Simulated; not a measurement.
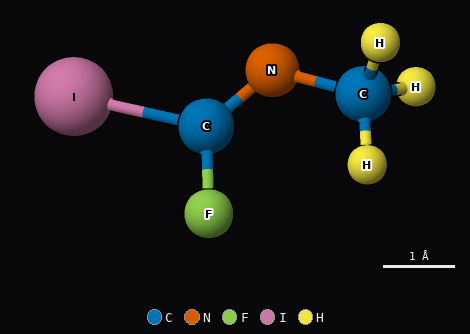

Figure 1. The structure (ball-and-stick view, seen at a tilt).

# Run report: C2H3FIN (charge −1), single-point calculation

- system: C2H3FIN, charge −1, multiplicity 2
- method: UKS CAM-B3LYP/def2-TZVP

The geometry comes from this level: PBE0-D4/def2-TZVP.

### Input
```yaml
crystal:
  periodic: [true, true, true]
  atoms:
    - {symbol: C, position_ang: [-0.450559, -0.487309, 0.936900]}
    - {symbol: N, position_ang: [0.388034, 0.492722, 0.285232]}
    - {symbol: C, position_ang: [0.513654, 0.524065, -0.940902]}
    - {symbol: F, position_ang: [-0.080121, -0.305981, -1.809994]}
    - {symbol: I, position_ang: [1.705006, 1.909054, -1.942766]}
    - {symbol: H, position_ang: [-1.200121, 0.042442, 1.528418]}
    - {symbol: H, position_ang: [0.166614, -1.056009, 1.635558]}
    - {symbol: H, position_ang: [-0.950304, -1.176084, 0.251755]}
basis:
  gaussian: {orbitals: def2-TZVP}
total_charge: -1
magnetization: {spin_polarized: true, initial_magnetization: 1}
hamiltonian: {xc: {name: CAM-B3LYP}}
accuracy: high
output: {forces: true}
```

Machine: 4 threads of AMD EPYC, 23 GiB of memory available, shared host.

Launched with:
```bash
dft run in.yaml --threads 4 --pin off --events-out ev --progress --plain --max-ram 10444MiB
```

### Log
```
Error: YAML parse error: error: line 2 column 3: crystal: missing field `lattice` (a structure is typed as `lattice` and `atoms`, a molecule's as `atoms` in Å alone, or read from a run's directory, `checkpoint`)
 --> <input>:2:3
  |
1 | crystal:
2 |   periodic: [true, true, true]
  |   ^ crystal: missing field `lattice` (a structure is typed as `lattice` and `atoms`, a molecule's as `atoms` in Å alone, or read from a run's directory, `checkpoint`)
3 |   atoms:
4 |     - {symbol: C, position_ang: [-0.450559, -0.487309, 0.936900]}
  |
```

### Outcome

| quantity | value |
| --- | --- |
| outcome | refused by the program |

This input holds a deliberate fault: periodic. The program refused the input: “YAML parse error: error: line 2 column 3: crystal: missing field `lattice` (a structure is typed as `lattice` and `atoms`, a molecule's as `atoms` in Å alone, or read from a run's directory, `checkpoint`) --> <input>:2:3 | 1 | crystal: 2 | periodic: [true, true, true] | ^ crystal: missing field `lattice` (a structure …”

Timing: the run behind this (8 atoms in its input) lasted 0.05 s of wall time on 4 threads of AMD EPYC 7B13. The machine was shared, so the time is rough. The program was a development build.
